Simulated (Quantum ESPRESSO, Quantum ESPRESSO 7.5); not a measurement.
**Al(110), 5 layers against a metal electrode, stepped through the charge of the slab**

Aim: how the results for Al(110), 5 layers against a metal electrode change with the charge of the slab.

Program: Quantum ESPRESSO 7.5. Level of theory: plane-wave DFT, PBE, GBRV ultrasoft pseudopotentials. Results are calculated unless marked as measured.

## (1) Set-up

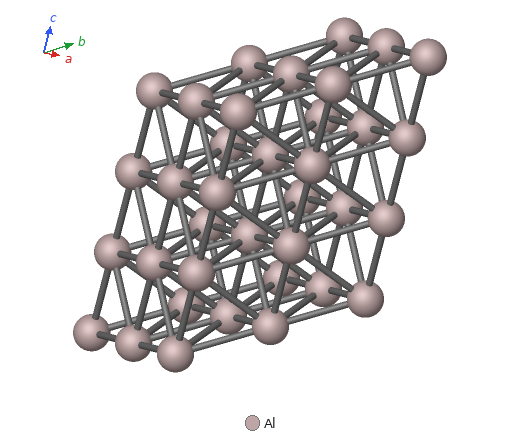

Start, viewed from the side, with the c axis up; aluminium light grey. 2×2×3 cells are drawn. Some periodic images of atoms are drawn too.

As a file:

```cif
data_structure
_symmetry_space_group_name_H-M 'P 1'
_symmetry_Int_Tables_number 1
_cell_length_a 2.8638
_cell_length_b 2.8638
_cell_length_c 2.8638
_cell_angle_alpha 60.000
_cell_angle_beta 60.000
_cell_angle_gamma 60.000
_cell_volume 16.61
loop_
_atom_site_label
_atom_site_type_symbol
_atom_site_fract_x
_atom_site_fract_y
_atom_site_fract_z
_atom_site_occupancy
Al1 Al 0.00000 0.00000 0.00000 1
```

Set-up: The slab is relaxed neutral, then held. ESM with bc3: vacuum below and a metal electrode about 6 Å above the top atoms. Cold smearing of 0.02 Ry. Charges are set per cell from the starting area. The slabs take the lattice constants of the bulk relaxed by the same program.

Members 2, 3, 4.5, 6, 7 and 8 took the same steps and show in the table alone.

## (2) Variable-cell relaxation of the reference

The bulk crystal is relaxed in cell and atoms; the members are built on its lattice constants.

The input, ref.vc.in:

```
&control
  prefix = 'ref.vc'
  outdir = './out'
  pseudo_dir = './pseudo'
  nstep = 40
  forc_conv_thr = 0.0003
  calculation = 'vc-relax'
/
&system
  ibrav = 0
  nat = 1
  ntyp = 1
  ecutwfc = 50
  ecutrho = 250
  occupations = 'smearing'
  smearing = 'mv'
  degauss = 0.02
/
&electrons
  conv_thr = 1e-09
  mixing_beta = 0.4
  electron_maxstep = 120
/
&ions
/
&cell
  press_conv_thr = 0.3
/
ATOMIC_SPECIES
  Al  26.9815  al_pbe_v1.uspp.F.UPF
CELL_PARAMETERS angstrom
  0.00000000000000 2.02500000000000 2.02500000000000
  2.02500000000000 0.00000000000000 2.02500000000000
  2.02500000000000 2.02500000000000 0.00000000000000
ATOMIC_POSITIONS crystal
  Al  0.000000000000 0.000000000000 0.000000000000
K_POINTS automatic
  17 17 17 0 0 0
```

Command:

```console
$ OMP_NUM_THREADS=1 mpirun -n 2 pw.x -nk 2 -in ref.vc.in > ref.vc.out
```

The program printed:

```text
Program PWSCF v.7.5 starts
[citation notice left out]

     Parallel version (MPI & OpenMP), running on       2 processor cores
     Number of MPI processes:                 2
     Threads/MPI process:                     1

     MPI processes distributed on     1 nodes
[...]
Current dimensions of program PWSCF are:
     Max number of different atomic species (ntypx) = 10
     Max number of k-points (npk) =  40000
     Max angular momentum in pseudopotentials (lmaxx) =  4
     Message from routine setup:
     using ibrav=0 with symmetry is DISCOURAGED, use correct ibrav instead

     K-points division:     npool     =       2
     Subspace diagonalization in iterative solution of the eigenvalue problem:
     a serial algorithm will be used

     G-vector sticks info
     --------------------
     sticks:   dense  smooth     PW     G-vecs:    dense   smooth      PW
     Sum         499     409    127                 7391     5329     965

     Using Slab Decomposition

     bravais-lattice index     =            0
     lattice parameter (alat)  =       5.4118  a.u.
     unit-cell volume          =     112.0732 (a.u.)^3
     number of atoms/cell      =            1
     number of atomic types    =            1
     number of electrons       =         3.00
     number of Kohn-Sham states=            6
     kinetic-energy cutoff     =      50.0000  Ry
     charge density cutoff     =     250.0000  Ry
     scf convergence threshold =      1.0E-09
     mixing beta               =       0.4000
     number of iterations used =            8  plain     mixing
     energy convergence thresh.=      1.0E-04
     force convergence thresh. =      3.0E-04
     press convergence thresh. =      3.0E-01
     Exchange-correlation= SLA  PW   PBE  PBE
                           (   1   4   3   4   0   0   0)
     nstep                     =           40

     celldm(1)=   5.411765  celldm(2)=   0.000000  celldm(3)=   0.000000
     celldm(4)=   0.000000  celldm(5)=   0.000000  celldm(6)=   0.000000

     crystal axes: (cart. coord. in units of alat)
               a(1) = (   0.000000   0.707107   0.707107 )
               a(2) = (   0.707107   0.000000   0.707107 )
               a(3) = (   0.707107   0.707107   0.000000 )

     reciprocal axes: (cart. coord. in units 2 pi/alat)
               b(1) = ( -0.707107  0.707107  0.707107 )
               b(2) = (  0.707107 -0.707107  0.707107 )
               b(3) = (  0.707107  0.707107 -0.707107 )

     PseudoPot. # 1 for Al read from file:
     ./pseudo/al_pbe_v1.uspp.F.UPF
     Pseudo is Ultrasoft + core correction, Zval =  3.0
     Generated by new atomic code, or converted to UPF format
     Using radial grid of  893 points,  3 beta functions with:
                l(1) =   0
                l(2) =   1
                l(3) =   2
     Q(r) pseudized with  8 coefficients,  rinner =    0.900   0.900   0.900
                                                       0.900   0.900

     atomic species   valence    mass     pseudopotential
     Al                3.00    26.98150     Al( 1.00)

     48 Sym. Ops., with inversion, found

   Cartesian axes

     site n.     atom                  positions (alat units)
         1        Al     tau(   1) = (   0.0000000   0.0000000   0.0000000  )

     number of k points=   165  Marzari-Vanderbilt smearing, width (Ry)=  0.0200

     Number of k-points >= 100: set verbosity='high' to print them.

     Dense  grid:     7391 G-vectors     FFT dimensions: (  27,  27,  27)

     Smooth grid:     5329 G-vectors     FFT dimensions: (  25,  25,  25)

     Estimated max dynamical RAM per process >      14.63 MB

     Estimated total dynamical RAM >      27.45 MB

     Initial potential from superposition of free atoms

     starting charge       2.9975, renormalised to       3.0000
     Starting wfcs are    4 randomized atomic wfcs +    2 random wfcs

     total cpu time spent up to now is        0.4 secs

     per-process dynamical memory:    14.8 Mb

     Self-consistent Calculation

     iteration #  1     ecut=    50.00 Ry     beta= 0.40
     Davidson diagonalization with overlap
     ethr =  1.00E-02,  avg # of iterations =  5.6

     Threshold (ethr) on eigenvalues was too large:
     Diagonalizing with lowered threshold

     Davidson diagonalization with overlap
     ethr =  2.07E-04,  avg # of iterations =  2.2

     total cpu time spent up to now is        1.3 secs

     total energy              =      -6.70845998 Ry
     estimated scf accuracy    <       0.00619840 Ry

     iteration #  2     ecut=    50.00 Ry     beta= 0.40
[...]
total energy              =      -6.70782067 Ry
     estimated scf accuracy    <       0.00200159 Ry

     iteration #  3     ecut=    50.00 Ry     beta= 0.40
[...]
total energy              =      -6.70789330 Ry
     estimated scf accuracy    <       0.00000515 Ry

     iteration #  4     ecut=    50.00 Ry     beta= 0.40
[...]
c_bands:  1 eigenvalues not converged
[...]
total energy              =      -6.70789416 Ry
     estimated scf accuracy    <       0.00000007 Ry

     iteration #  5     ecut=    50.00 Ry     beta= 0.40
[...]
total energy              =      -6.70789416 Ry
     estimated scf accuracy    <          3.1E-09 Ry

     iteration #  6     ecut=    50.00 Ry     beta= 0.40
[...]
End of self-consistent calculation

     Number of k-points >= 100: set verbosity='high' to print the bands.

     the Fermi energy is     7.8265 ev

!    total energy              =      -6.70789416 Ry
     estimated scf accuracy    <          7.6E-11 Ry
     smearing contrib. (-TS)   =       0.00012297 Ry
     internal energy E=F+TS    =      -6.70801713 Ry

     The total energy is F=E-TS. E is the sum of the following terms:
     one-electron contribution =       2.96505473 Ry
     hartree contribution      =       0.00835307 Ry
     xc contribution           =      -4.28985932 Ry
     ewald contribution        =      -5.39156561 Ry

     convergence has been achieved in   6 iterations

     Forces acting on atoms (cartesian axes, Ry/au):

     atom    1 type  1   force =     0.00000000    0.00000000    0.00000000

     Total force =     0.000000     Total SCF correction =     0.000000

     Computing stress (Cartesian axis) and pressure

[...]
smearing contrib. (-TS)   =       0.00011864 Ry
     internal energy E=F+TS    =      -6.70803110 Ry

     The total energy is F=E-TS. E is the sum of the following terms:
     one-electron contribution =       2.98314001 Ry
     hartree contribution      =       0.00840632 Ry
     xc contribution           =      -4.29406407 Ry
     ewald contribution        =      -5.40551337 Ry

     convergence has been achieved in   4 iterations

     Forces acting on atoms (cartesian axes, Ry/au):

     atom    1 type  1   force =     0.00000000    0.00000000    0.00000000

     Total force =     0.000000     Total SCF correction =     0.000000

     Computing stress (Cartesian axis) and pressure

          total   stress  (Ry/bohr**3)                   (kbar)     P=       -0.10
  -0.00000070   0.00000000  -0.00000000           -0.10        0.00       -0.00
   0.00000000  -0.00000070   0.00000000            0.00       -0.10        0.00
   0.00000000   0.00000000  -0.00000070            0.00        0.00       -0.10

     Energy error            =      6.8E-06 Ry
     Gradient error          =      0.0E+00 Ry/Bohr
     Cell gradient error     =      1.0E-01 kbar

     bfgs converged in   3 scf cycles and   2 bfgs steps
     (criteria: energy <  1.0E-04 Ry, force <  3.0E-04 Ry/Bohr, cell <  3.0E-01 kbar)

     End of BFGS Geometry Optimization

     Final enthalpy           =      -6.7079124679 Ry

     File ./out/ref.vc.bfgs deleted, as requested
Begin final coordinates
     new unit-cell volume =    111.20787 a.u.^3 (    16.47931 Ang^3 )
     density =      2.71879 g/cm^3

CELL_PARAMETERS (angstrom)
   0.000000000   2.019774927   2.019774927
   2.019774927  -0.000000000   2.019774927
   2.019774927   2.019774927   0.000000000

ATOMIC_POSITIONS (crystal)
Al               0.0000000000        0.0000000000        0.0000000000
End final coordinates

[...]
Final scf calculation at the relaxed structure.
     The G-vectors are recalculated for the final unit cell
     Results may differ from those at the preceding step.

     G-vector sticks info
     --------------------
     sticks:   dense  smooth     PW     G-vecs:    dense   smooth      PW
     Sum         499     397    127                 7391     5209     965

     Using Slab Decomposition

     bravais-lattice index     =            0
     lattice parameter (alat)  =       5.4118  a.u.
     unit-cell volume          =     111.2079 (a.u.)^3
     number of atoms/cell      =            1
     number of atomic types    =            1
     number of electrons       =         3.00
     number of Kohn-Sham states=            6
     kinetic-energy cutoff     =      50.0000  Ry
     charge density cutoff     =     250.0000  Ry
     scf convergence threshold =      1.0E-11
     mixing beta               =       0.4000
     number of iterations used =            8  plain     mixing
     press convergence thresh. =      3.0E-01
     Exchange-correlation= SLA  PW   PBE  PBE
                           (   1   4   3   4   0   0   0)

     celldm(1)=   5.411765  celldm(2)=   0.000000  celldm(3)=   0.000000
     celldm(4)=   0.000000  celldm(5)=   0.000000  celldm(6)=   0.000000

     crystal axes: (cart. coord. in units of alat)
               a(1) = (   0.000000   0.705282   0.705282 )
               a(2) = (   0.705282  -0.000000   0.705282 )
               a(3) = (   0.705282   0.705282   0.000000 )

     reciprocal axes: (cart. coord. in units 2 pi/alat)
               b(1) = ( -0.708936  0.708936  0.708936 )
               b(2) = (  0.708936 -0.708936  0.708936 )
               b(3) = (  0.708936  0.708936 -0.708936 )

     PseudoPot. # 1 for Al read from file:
     ./pseudo/al_pbe_v1.uspp.F.UPF
     Pseudo is Ultrasoft + core correction, Zval =  3.0
     Generated by new atomic code, or converted to UPF format
     Using radial grid of  893 points,  3 beta functions with:
                l(1) =   0
                l(2) =   1
                l(3) =   2
     Q(r) pseudized with  8 coefficients,  rinner =    0.900   0.900   0.900
                                                       0.900   0.900

     atomic species   valence    mass     pseudopotential
     Al                3.00    26.98150     Al( 1.00)

     48 Sym. Ops., with inversion, found

   Cartesian axes

     site n.     atom                  positions (alat units)
         1        Al     tau(   1) = (   0.0000000   0.0000000   0.0000000  )

     number of k points=   165  Marzari-Vanderbilt smearing, width (Ry)=  0.0200

     Number of k-points >= 100: set verbosity='high' to print them.

     Dense  grid:     7391 G-vectors     FFT dimensions: (  27,  27,  27)

     Smooth grid:     5209 G-vectors     FFT dimensions: (  25,  25,  25)

     Estimated max dynamical RAM per process >      14.64 MB

     Estimated total dynamical RAM >      27.48 MB

     Initial potential from superposition of free atoms

     starting charge       2.9975, renormalised to       3.0000
     Starting wfcs are    4 randomized atomic wfcs +    2 random wfcs

     total cpu time spent up to now is        6.3 secs

     per-process dynamical memory:    19.2 Mb

     Self-consistent Calculation

     iteration #  1     ecut=    50.00 Ry     beta= 0.40
     Davidson diagonalization with overlap
     c_bands:  1 eigenvalues not converged
     c_bands:  1 eigenvalues not converged
     c_bands:  2 eigenvalues not converged
     c_bands:  1 eigenvalues not converged
     c_bands:  1 eigenvalues not converged
     c_bands:  1 eigenvalues not converged
     c_bands:  1 eigenvalues not converged
     c_bands:  2 eigenvalues not converged
     c_bands:  1 eigenvalues not converged
     c_bands:  1 eigenvalues not converged
     c_bands:  1 eigenvalues not converged
     c_bands:  1 eigenvalues not converged
     c_bands:  1 eigenvalues not converged
     c_bands:  1 eigenvalues not converged
     c_bands:  1 eigenvalues not converged
     c_bands:  1 eigenvalues not converged
     c_bands:  1 eigenvalues not converged
     ethr =  1.00E-06,  avg # of iterations = 14.1

     total cpu time spent up to now is        7.6 secs

     total energy              =      -6.70848631 Ry
     estimated scf accuracy    <       0.00618210 Ry

[...]
iteration #  7     ecut=    50.00 Ry     beta= 0.40
[...]
End of self-consistent calculation

     Number of k-points >= 100: set verbosity='high' to print the bands.

     the Fermi energy is     7.9081 ev

!    total energy              =      -6.70791235 Ry
     estimated scf accuracy    <          5.6E-14 Ry
     smearing contrib. (-TS)   =       0.00011864 Ry
     internal energy E=F+TS    =      -6.70803098 Ry

     The total energy is F=E-TS. E is the sum of the following terms:
     one-electron contribution =       2.98314010 Ry
     hartree contribution      =       0.00840633 Ry
     xc contribution           =      -4.29406405 Ry
     ewald contribution        =      -5.40551337 Ry

     convergence has been achieved in   7 iterations

     Forces acting on atoms (cartesian axes, Ry/au):

     atom    1 type  1   force =     0.00000000    0.00000000    0.00000000

     Total force =     0.000000     Total SCF correction =     0.000000

     Computing stress (Cartesian axis) and pressure

          total   stress  (Ry/bohr**3)                   (kbar)     P=       -0.10
  -0.00000070   0.00000000  -0.00000000           -0.10        0.00       -0.00
   0.00000000  -0.00000070   0.00000000            0.00       -0.10        0.00
  -0.00000000   0.00000000  -0.00000070           -0.00        0.00       -0.10

[...]
=------------------------------------------------------------------------------=
   JOB DONE.
=------------------------------------------------------------------------------=
```

Elapsed: 10 s, on 2 MPI ranks of Arm Neoverse V2, shared host; peak memory 0.11 GiB; 20 s of CPU time.

Relaxation path:

```csv
step,energy less that of the first step (eV),largest force (eV/Å),volume (Å³)
1,0.0000,0.0000,16.61
2,-0.0002,0.0000,16.56
3,-0.0002,0.0000,16.48
4,-0.0002,0.0000,16.48
```

```csv
"conventional cell, symmetrised",before,after,change
a (Å),4.050,4.040,-0.3 %
b (Å),4.050,4.040,-0.3 %
c (Å),4.050,4.040,-0.3 %
volume (Å³/atom),16.61,16.48,-0.8 %
```

The relaxed structure:

```
CELL_PARAMETERS angstrom
0.00000 2.01977 2.01977
2.01977 0.00000 2.01977
2.01977 2.01977 0.00000
ATOMIC_POSITIONS crystal
Al 0.00000 0.00000 0.00000
```

 The last row is no step: it is a fresh SCF in the final cell with a new plane-wave basis, +0 meV from the row before.

Numbers from this step:

- free energy: -91.2658 eV
- Fermi energy: 7.908 eV

(Part 1 of 4 ends here.)

[Logs are printed without paths, hosts, clocks, repeated set-up lines and the standing remarks that a program may print on its own settings, such as how far it seeks lower states.]

[Hosts, paths, dates, database ids (printed as entryN), source tags and the programs' standing remarks are cut or masked in the printed files.]

[Maps of the electrostatic potential energy from the unnamed code leave out the sawtooth potential of an applied field or a dipole correction, so their vacuum need not be flat; planar profiles and work functions include it.]
